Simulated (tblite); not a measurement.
Run report: C$_{2}$H$_{9}$NO$_{3}$Si, geometry relaxation (part 1 of 2)

System: C$_{2}$H$_{9}$NO$_{3}$Si, SMILES CO[Si](N)(O)OC.
Method: GFN2-xTB geometry optimisation, gas phase (tblite 0.8.0).

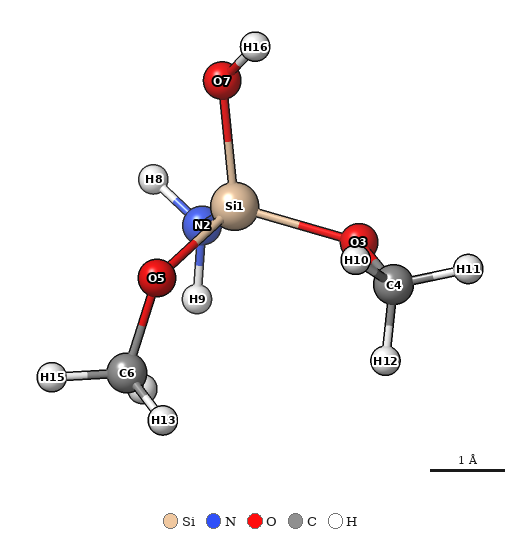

**Figure 1.** The input geometry (ball-and-stick view, seen at a tilt; atoms are numbered from 1 in the order of the input). Bond lengths as drawn: C–H 1.02 to 1.05 Å, C–O 1.38 to 1.39 Å, H–N 1.01 to 1.05 Å, H–O 0.95 Å, N–Si 1.81 Å and O–Si 1.77 to 1.78 Å.

The input
```
{"job": {"kind": "relax", "xc": "GFN2-xTB", "basis": "xTB"}, "charge": 0, "multiplicity": 1}
Si    -0.464548    -1.355627     0.033996
N     -2.044150    -1.950646     0.675197
O      0.239298    -0.180063     1.177663
C      0.985798     0.920950     0.795624
O     -0.716933    -0.563420    -1.538993
C     -1.800957     0.254686    -1.834923
O      0.644646    -2.721269    -0.143208
H     -2.317244    -2.895519     0.464505
H     -2.817623    -1.242668     0.683610
H      1.513796     0.737099    -0.062339
H      1.644240     1.183440     1.564847
H      0.333021     1.723306     0.637104
H     -1.465421     1.225919    -1.891597
H     -2.518149     0.161764    -1.112895
H     -2.187830    -0.040426    -2.750503
H      1.597103    -2.673641    -0.149947
```

The first line tells a small driver script what to run in tblite; the rest is the geometry in Å.

Launched with:
```bash
OMP_NUM_THREADS=1 python <driver script> task.json out
```

What the program printed
```
step      E/eV     max force
  0    -702.02374    3.471
  1    -702.81321    1.966
  2    -703.16231    1.114
  3    -703.23869    0.781
  4    -703.32695    0.620
  5    -703.37650    0.620
  6    -703.41190    0.396
  7    -703.43575    0.317
  8    -703.45458    0.364
  9    -703.46218    0.221
 10    -703.46703    0.206
 11    -703.47144    0.194
 12    -703.47527    0.163
 13    -703.47744    0.107
 14    -703.47899    0.089
 15    -703.48100    0.105
 16    -703.48356    0.125
 17    -703.48592    0.117
 18    -703.48779    0.110
 19    -703.48977    0.135
 20    -703.49259    0.174
 21    -703.49626    0.180
 22    -703.49958    0.151
 23    -703.50181    0.131
 24    -703.50376    0.129
 25    -703.50609    0.145
 26    -703.50814    0.125
 27    -703.50944    0.085
 28    -703.51034    0.085
 29    -703.51125    0.077
 30    -703.51217    0.089
 31    -703.51284    0.056
 32    -703.51317    0.045
 33    -703.51337    0.040
 34    -703.51360    0.040
 35    -703.51386    0.043
 36    -703.51409    0.035
 37    -703.51428    0.037
 38    -703.51452    0.041
 39    -703.51488    0.052
 40    -703.51537    0.054
 41    -703.51587    0.054
 42    -703.51625    0.043
 43    -703.51652    0.038
 44    -703.51681    0.047
 45    -703.51708    0.036
 46    -703.51731    0.039
 47    -703.51753    0.042
 48    -703.51784    0.046
 49    -703.51834    0.064
 50    -703.51903    0.067
 51    -703.51973    0.049
 52    -703.52030    0.049
 53    -703.52077    0.059
 54    -703.52134    0.070
 55    -703.52210    0.074
 56    -703.52361    0.089
 57    -703.52429    0.087
 58    -703.52573    0.105
 59    -703.52735    0.121
 60    -703.52877    0.103
 61    -703.52895    0.129
 62    -703.52982    0.080
 63    -703.53002    0.062
 64    -703.53035    0.043
 65    -703.53087    0.064
 66    -703.53122    0.077
 67    -703.53196    0.060
 68    -703.53266    0.075
 69    -703.53395    0.095
 70    -703.53563    0.096
 71    -703.53706    0.120
 72    -703.53368    0.603
 73    -703.53860    0.082
 74    -703.53897    0.060
 75    -703.53943    0.049
 76    -703.54005    0.050
 77    -703.54061    0.062
 78    -703.54161    0.095
 79    -703.54253    0.086
 80    -703.54333    0.103
 81    -703.54407    0.080
 82    -703.54485    0.077
 83    -703.54676    0.091
 84    -703.54799    0.192
 85    -703.54935    0.108
 86    -703.55020    0.197
 87    -703.55134    0.149
 88    -703.55271    0.155
 89    -703.55425    0.096
 90    -703.55530    0.149
 91    -703.55622    0.142
 92    -703.55732    0.125
 93    -703.55850    0.121
 94    -703.55977    0.097
 95    -703.56039    0.069
 96    -703.56103    0.088
 97    -703.56145    0.094
 98    -703.56193    0.079
 99    -703.56253    0.053
100    -703.56338    0.059
101    -703.56373    0.069
102    -703.56451    0.083
103    -703.56504    0.101
104    -703.56567    0.165
105    -703.56635    0.082
106    -703.56705    0.054
107    -703.56737    0.047
108    -703.56761    0.044
109    -703.56784    0.041
110    -703.56816    0.041
111    -703.56852    0.049
112    -703.56889    0.041
113    -703.56948    0.056
114    -703.57027    0.079
115    -703.57139    0.087
116    -703.57272    0.147
117    -703.57456    0.150
118    -703.57635    0.103
119    -703.57732    0.102
120    -703.57825    0.058
121    -703.57916    0.092
122    -703.57988    0.094
123    -703.58053    0.055
124    -703.58118    0.059
125    -703.58149    0.062
126    -703.58209    0.102
127    -703.58291    0.072
128    -703.58421    0.067
129    -703.58547    0.072
130    -703.58597    0.133
131    -703.58680    0.061
132    -703.58723    0.046
133    -703.58776    0.034
134    -703.58787    0.044
135    -703.58803    0.035
136    -703.58815    0.034
137    -703.58831    0.030
138    -703.58845    0.028
139    -703.58862    0.036
140    -703.58880    0.035
141    -703.58905    0.040
142    -703.58941    0.046
143    -703.58991    0.054
144    -703.59050    0.062
145    -703.59034    0.175
146    -703.59146    0.069
147    -703.59206    0.061
148    -703.59065    0.355
149    -703.59331    0.138
150    -703.59402    0.054
151    -703.59506    0.145
152    -703.59554    0.236
153    -703.59745    0.157
154    -703.60035    0.149
155    -703.60056    0.374
156    -703.60414    0.251
157    -703.60636    0.175
158    -703.60815    0.307
159    -703.61130    0.112
160    -703.61475    0.096
161    -703.61905    0.287
162    -703.62360    0.239
163    -703.62741    0.201
164    -703.62495    0.397
165    -703.63073    0.176
166    -703.63119    0.346
167    -703.63416    0.190
168    -703.63478    0.209
169    -703.63803    0.127
170    -703.64066    0.185
171    -703.64390    0.170
172    -703.64600    0.235
173    -703.64642    0.434
174    -703.65062    0.163
175    -703.65256    0.083
176    -703.65551    0.178
177    -703.65688    0.103
178    -703.65835    0.091
179    -703.65967    0.112
180    -703.66103    0.094
181    -703.66014    0.200
182    -703.66260    0.122
183    -703.66334    0.061
184    -703.66518    0.090
185    -703.66588    0.079
186    -703.66737    0.090
187    -703.66826    0.104
188    -703.66930    0.094
189    -703.66968    0.140
190    -703.67077    0.074
191    -703.67142    0.067
192    -703.67236    0.064
193    -703.67268    0.068
194    -703.67324    0.065
195    -703.67371    0.053
196    -703.67415    0.057
197    -703.67449    0.049
198    -703.67482    0.051
199    -703.67527    0.053
200    -703.67580    0.053
201    -703.67580    0.053
202    -703.68280    0.316
203    -703.67872    0.385
204    -703.68806    0.115
205    -703.68478    0.348
206    -703.69036    0.368
207    -703.68316    0.650
208    -703.69202    0.243
209    -703.68793    0.782
210    -703.69238    0.456
211    -703.69170    0.461
212    -703.69588    0.159
213    -703.69088    0.790
214    -703.69893    0.099
215    -703.70074    0.083
216    -703.69016    1.050
217    -703.69858    0.402
218    -703.70019    0.333
219    -703.70218    0.238
220    -703.70480    0.248
221    -703.70416    0.306
222    -703.70409    0.203
223    -703.70875    0.105
224    -703.70950    0.216
225    -703.71073    0.129
226    -703.71210    0.087
227    -703.71383    0.153
228    -703.71373    0.357
229    -703.71305    0.250
230    -703.71352    0.276
231    -703.71210    0.323
232    -703.71264    0.341
233    -703.71587    0.116
234    -703.71635    0.080
235    -703.71694    0.090
236    -703.71715    0.049
237    -703.71739    0.042
238    -703.71769    0.039
239    -703.71790    0.042
240    -703.71805    0.060
241    -703.71812    0.054
242    -703.71824    0.029
243    -703.71828    0.038
244    -703.71834    0.046
245    -703.71841    0.021
246    -703.71847    0.014
247    -703.71853    0.041
248    -703.71855    0.020
249    -703.71857    0.017
250    -703.71863    0.016
251    -703.71866    0.046
252    -703.71871    0.020
253    -703.71875    0.011
254    -703.71879    0.023
255    -703.71883    0.016
256    -703.71888    0.032
257    -703.71889    0.023
258    -703.71892    0.023
259    -703.71895    0.015
260    -703.71897    0.018
261    -703.71900    0.022
262    -703.71903    0.018
263    -703.71906    0.015
264    -703.71909    0.014
265    -703.71912    0.025
266    -703.71915    0.017
267    -703.71920    0.015
268    -703.71925    0.012
269    -703.71929    0.016
270    -703.71931    0.014
271    -703.71932    0.012
272    -703.71932    0.005
```

Trajectory as extended XYZ (Å, eV, eV/Å), 26 frames, from step=0 to step=272
```
16
Properties=species:S:1:pos:R:3:forces:R:3 step=0 energy=-702.02374
Si   -0.4645   -1.3556    0.0340    0.7520  -0.0910  -0.0120
N    -2.0441   -1.9506    0.6752    1.3110   1.8270  -0.4600
O     0.2393   -0.1801    1.1777   -1.5960  -2.8100  -1.2670
C     0.9858    0.9210    0.7956   -1.0940  -0.5050   0.6770
O    -0.7169   -0.5634   -1.5390    1.4650  -1.8260   2.2790
C    -1.8010    0.2547   -1.8349    1.4070  -1.1680   0.1550
O     0.6446   -2.7213   -0.1432   -2.3130   2.0180   0.1300
H    -2.3172   -2.8955    0.4645   -0.0640   0.2750  -0.0420
H    -2.8176   -1.2427    0.6836    1.0590  -1.3230  -0.0880
H     1.5138    0.7371   -0.0623    1.4370  -0.3980  -2.2650
H     1.6442    1.1834    1.5648    1.0570   0.2260   1.4000
H     0.3330    1.7233    0.6371   -1.0790   1.5310  -0.3630
H    -1.4654    1.2259   -1.8916    0.7150   2.4420  -0.1380
H    -2.5181    0.1618   -1.1129   -2.0940  -0.0650   1.8850
H    -2.1878   -0.0404   -2.7505   -0.7750  -0.6170  -1.9420
H     1.5971   -2.6736   -0.1499   -0.1890   0.4830   0.0510
16
Properties=species:S:1:pos:R:3:forces:R:3 step=11 energy=-703.47144
Si   -0.4635   -1.3238    0.0158    0.0260   0.1000  -0.0390
N    -1.9232   -1.8983    0.7104    0.0290  -0.0040   0.1030
O     0.1883   -0.2660    1.0785    0.0190   0.0130  -0.0600
C     0.9384    0.8818    0.7714   -0.0080  -0.0140  -0.0020
O    -0.6668   -0.6134   -1.4536   -0.0850   0.0170   0.0300
C    -1.7456    0.2146   -1.8010    0.0340   0.0060  -0.0220
O     0.4682   -2.6295   -0.2000   -0.0300  -0.0430  -0.0930
H    -2.1939   -2.8359    0.4698   -0.0060   0.0260   0.0560
H    -2.7148   -1.2797    0.6933   -0.0840  -0.0640   0.0650
H     1.5437    0.7486   -0.1330   -0.0820   0.0020   0.1150
H     1.5960    1.0788    1.6224   -0.0470   0.0260  -0.0740
H     0.2741    1.7399    0.6179    0.0480  -0.0670   0.0410
H    -1.4009    1.2525   -1.8677   -0.0390  -0.0800  -0.0440
H    -2.5628    0.1671   -1.0691    0.1540  -0.0120  -0.1170
H    -2.1251   -0.1144   -2.7729    0.0310   0.0930   0.0410
H     1.4131   -2.5385   -0.1339    0.0390   0.0040  -0.0020
16
Properties=species:S:1:pos:R:3:forces:R:3 step=22 energy=-703.49958
Si   -0.4890   -1.3142    0.0004    0.0940   0.0210  -0.0560
N    -1.9050   -1.8994    0.7740    0.0360  -0.0290   0.0200
O     0.1908   -0.2866    1.0737   -0.0110  -0.0140   0.0060
C     0.9200    0.8760    0.7868   -0.0280  -0.0140  -0.0280
O    -0.6857   -0.6269   -1.4744   -0.0400   0.0140   0.0010
C    -1.7198    0.2343   -1.8553    0.0030   0.0180   0.0320
O     0.4445   -2.5984   -0.3181    0.0110  -0.1360   0.0230
H    -2.1414   -2.8595    0.5976   -0.0360   0.0040   0.0280
H    -2.7303   -1.3282    0.8273    0.0250  -0.0210   0.0130
H     1.5172    0.7575   -0.1214    0.0040   0.0500   0.0490
H     1.5787    1.0811    1.6353   -0.0610  -0.0200  -0.0690
H     0.2356    1.7180    0.6468    0.0460   0.0190   0.0200
H    -1.3425    1.2613   -1.9059   -0.0540  -0.0430  -0.0220
H    -2.5427    0.1918   -1.1362   -0.0370   0.0870  -0.1170
H    -2.0840   -0.0714   -2.8411    0.0420   0.0510   0.0770
H     1.3785   -2.5517   -0.1413    0.0060   0.0140   0.0250
16
Properties=species:S:1:pos:R:3:forces:R:3 step=33 energy=-703.51337
Si   -0.4958   -1.3330   -0.0217   -0.0070  -0.0130   0.0170
N    -1.8733   -1.9268    0.8118    0.0140   0.0060   0.0040
O     0.1939   -0.3069    1.0458   -0.0030  -0.0070   0.0310
C     0.8991    0.8739    0.7874   -0.0070  -0.0070   0.0010
O    -0.7250   -0.6323   -1.4809    0.0120  -0.0350  -0.0160
C    -1.7120    0.2660   -1.8931    0.0070  -0.0070  -0.0010
O     0.4368   -2.6180   -0.3570   -0.0130   0.0120   0.0070
H    -2.1155   -2.8947    0.7046    0.0010   0.0080  -0.0230
H    -2.6905   -1.3561    0.9328    0.0030  -0.0100   0.0030
H     1.5046    0.7907   -0.1174    0.0110   0.0330  -0.0100
H     1.5485    1.0669    1.6430    0.0140   0.0040  -0.0090
H     0.2079    1.7136    0.6712   -0.0100  -0.0030  -0.0110
H    -1.3042    1.2800   -1.9331    0.0220   0.0080   0.0180
H    -2.5727    0.2615   -1.2215   -0.0200   0.0010  -0.0030
H    -2.0376   -0.0252   -2.8937   -0.0210   0.0170  -0.0140
H     1.3607   -2.5756   -0.1302   -0.0030  -0.0070   0.0060
16
Properties=species:S:1:pos:R:3:forces:R:3 step=44 energy=-703.51681
Si   -0.4979   -1.3387   -0.0220   -0.0240  -0.0340   0.0210
N    -1.8572   -1.9375    0.8411   -0.0180  -0.0100  -0.0100
O     0.2101   -0.3112    1.0311   -0.0060   0.0020  -0.0020
C     0.8912    0.8845    0.7795   -0.0040  -0.0020  -0.0090
O    -0.7643   -0.6792   -1.4941    0.0230  -0.0110  -0.0090
C    -1.7065    0.2700   -1.8979    0.0130   0.0030  -0.0010
O     0.4278   -2.6299   -0.3532    0.0170   0.0290  -0.0090
H    -2.1076   -2.8969    0.6802   -0.0170   0.0130   0.0110
H    -2.6762   -1.3702    0.9736    0.0250  -0.0060   0.0040
H     1.4944    0.8239   -0.1290   -0.0100   0.0170  -0.0220
H     1.5460    1.0814    1.6306   -0.0090  -0.0020   0.0000
H     0.1831    1.7120    0.6778    0.0020   0.0030  -0.0110
H    -1.2577    1.2672   -1.8983    0.0040   0.0250   0.0240
H    -2.5851    0.2805   -1.2492    0.0070  -0.0090   0.0280
H    -2.0229    0.0252   -2.9137    0.0120  -0.0080  -0.0150
H     1.3478   -2.5970   -0.1084   -0.0150  -0.0100  -0.0020
16
Properties=species:S:1:pos:R:3:forces:R:3 step=55 energy=-703.52210
Si   -0.4995   -1.3695   -0.0319   -0.0180  -0.0280   0.0190
N    -1.8438   -1.9687    0.8615   -0.0200   0.0340  -0.0190
O     0.2086   -0.3084    0.9875   -0.0020  -0.0060   0.0180
C     0.8535    0.9086    0.7377    0.0020  -0.0170   0.0010
O    -0.7952   -0.7474   -1.5132    0.0270  -0.0070  -0.0200
C    -1.6695    0.2777   -1.8769    0.0000   0.0190  -0.0120
O     0.4353   -2.6487   -0.3828    0.0180   0.0370   0.0270
H    -2.1555   -2.9019    0.6540    0.0450   0.0280   0.0030
H    -2.6303   -1.3751    1.0647    0.0580   0.0010   0.0060
H     1.4424    0.8868   -0.1827   -0.0490  -0.0480  -0.0270
H     1.5237    1.1042    1.5774   -0.0170   0.0120   0.0060
H     0.1262    1.7241    0.6677   -0.0060  -0.0400   0.0040
H    -1.1767    1.2489   -1.7816    0.0020   0.0400   0.0200
H    -2.5735    0.2833   -1.2629   -0.0010  -0.0140   0.0130
H    -1.9488    0.1235   -2.9195   -0.0190   0.0040  -0.0430
H     1.3282   -2.6535   -0.0509   -0.0210  -0.0140   0.0050
16
Properties=species:S:1:pos:R:3:forces:R:3 step=66 energy=-703.53122
Si   -0.4913   -1.3957   -0.0594    0.0130  -0.0090   0.0260
N    -1.8179   -1.9804    0.8624   -0.0040  -0.0130  -0.0020
O     0.1870   -0.3210    0.9675    0.0090   0.0160  -0.0020
C     0.7886    0.9104    0.6879    0.0160  -0.0040  -0.0150
O    -0.7907   -0.7832   -1.5460    0.0000   0.0260   0.0270
C    -1.6205    0.2984   -1.8562    0.0060   0.0160   0.0010
O     0.4622   -2.6575   -0.4168    0.0690   0.0150  -0.0020
H    -2.1873   -2.8878    0.6444   -0.0150  -0.0010  -0.0120
H    -2.5378   -1.3605    1.1880   -0.0050  -0.0070   0.0030
H     1.3278    0.8929   -0.2617    0.0040   0.0030  -0.0070
H     1.4905    1.1281    1.4955    0.0010   0.0110  -0.0130
H     0.0359    1.7047    0.6487    0.0050  -0.0270   0.0190
H    -1.1129    1.2441   -1.6461    0.0000   0.0160  -0.0010
H    -2.5486    0.2709   -1.2800   -0.0230  -0.0110  -0.0220
H    -1.8555    0.2521   -2.9207    0.0020  -0.0290   0.0050
H     1.2955   -2.7318    0.0408   -0.0770  -0.0040  -0.0050
16
Properties=species:S:1:pos:R:3:forces:R:3 step=77 energy=-703.54061
Si   -0.4791   -1.3963   -0.0470    0.0400   0.0140  -0.0080
N    -1.7939   -2.0105    0.8775   -0.0260   0.0540   0.0070
O     0.2208   -0.3361    0.9821   -0.0260   0.0370   0.0220
C     0.7710    0.9094    0.6587    0.0220   0.0160   0.0070
O    -0.7881   -0.7678   -1.5209    0.0050   0.0030  -0.0250
C    -1.6086    0.3150   -1.8449   -0.0230   0.0110  -0.0050
O     0.5122   -2.6100   -0.4607    0.0370  -0.0480   0.0070
H    -2.2226   -2.8668    0.5763    0.0000  -0.0410  -0.0170
H    -2.4838   -1.3831    1.2543    0.0290  -0.0150   0.0150
H     1.2616    0.8921   -0.3168   -0.0180   0.0220  -0.0020
H     1.5079    1.1623    1.4224    0.0070  -0.0130   0.0250
H    -0.0098    1.6761    0.6537    0.0210   0.0120  -0.0060
H    -1.1228    1.2602   -1.5870   -0.0140   0.0120   0.0160
H    -2.5698    0.2640   -1.3272   -0.0100  -0.0070   0.0220
H    -1.7858    0.2932   -2.9203    0.0080  -0.0280  -0.0430
H     1.2160   -2.8177    0.1479   -0.0520  -0.0280  -0.0160
16
Properties=species:S:1:pos:R:3:forces:R:3 step=88 energy=-703.55271
Si   -0.4573   -1.3606   -0.0427   -0.0420  -0.0180  -0.0340
N    -1.7759   -2.0073    0.8537    0.0030  -0.0060   0.0080
O     0.1924   -0.2864    1.0020    0.0030  -0.0320   0.0470
C     0.7976    0.9344    0.6811   -0.0030   0.0150   0.0010
O    -0.7426   -0.7210   -1.5150   -0.0240   0.0300  -0.0330
C    -1.6309    0.3000   -1.8607   -0.0340   0.0170  -0.0560
O     0.5252   -2.5740   -0.4831    0.1220  -0.0120   0.0950
H    -2.1949   -2.8556    0.5147   -0.0200   0.0240   0.0240
H    -2.4580   -1.4140    1.2927    0.0400  -0.0090  -0.0190
H     1.2681    0.9083   -0.3024    0.0040   0.0010  -0.0310
H     1.5562    1.1483    1.4341    0.0320  -0.0180   0.0440
H     0.0514    1.7332    0.6963   -0.0150   0.0370  -0.0050
H    -1.2165    1.2857   -1.6215    0.0120  -0.0650   0.0250
H    -2.5916    0.1954   -1.3482    0.0230  -0.0170   0.0100
H    -1.7972    0.2409   -2.9381   -0.0020   0.0080   0.0010
H     1.0990   -2.9434    0.1851   -0.1000   0.0450  -0.0780
16
Properties=species:S:1:pos:R:3:forces:R:3 step=99 energy=-703.56253
Si   -0.4429   -1.3499   -0.0719   -0.0220  -0.0100   0.0150
N    -1.7338   -2.0230    0.8466   -0.0020  -0.0310   0.0100
O     0.1452   -0.2432    0.9758   -0.0170   0.0070   0.0050
C     0.7902    0.9646    0.6808   -0.0040   0.0010  -0.0050
O    -0.7471   -0.7510   -1.5585   -0.0140   0.0000   0.0160
C    -1.6331    0.2832   -1.8762    0.0050  -0.0020   0.0130
O     0.5929   -2.5285   -0.4841    0.0310   0.0030   0.0280
H    -2.2194   -2.8264    0.4881    0.0190   0.0240  -0.0130
H    -2.3497   -1.4398    1.3829   -0.0030   0.0390   0.0020
H     1.2319    0.9592   -0.3165    0.0100  -0.0140  -0.0190
H     1.5784    1.1253    1.4187    0.0020  -0.0300   0.0110
H     0.0738    1.7888    0.7459   -0.0080   0.0190   0.0060
H    -1.2375    1.2518   -1.5572    0.0040  -0.0030   0.0100
H    -2.6045    0.1330   -1.3981   -0.0200   0.0060  -0.0180
H    -1.7629    0.2923   -2.9590    0.0060  -0.0180  -0.0110
H     0.9437   -3.0524    0.2309    0.0120   0.0080  -0.0510
```

The GFN2-xTB geometry optimisation behind this (16 atoms in its input) took 7.3 s of wall time on one thread of Arm Neoverse N1. The host was shared with other jobs, which can slow a run.
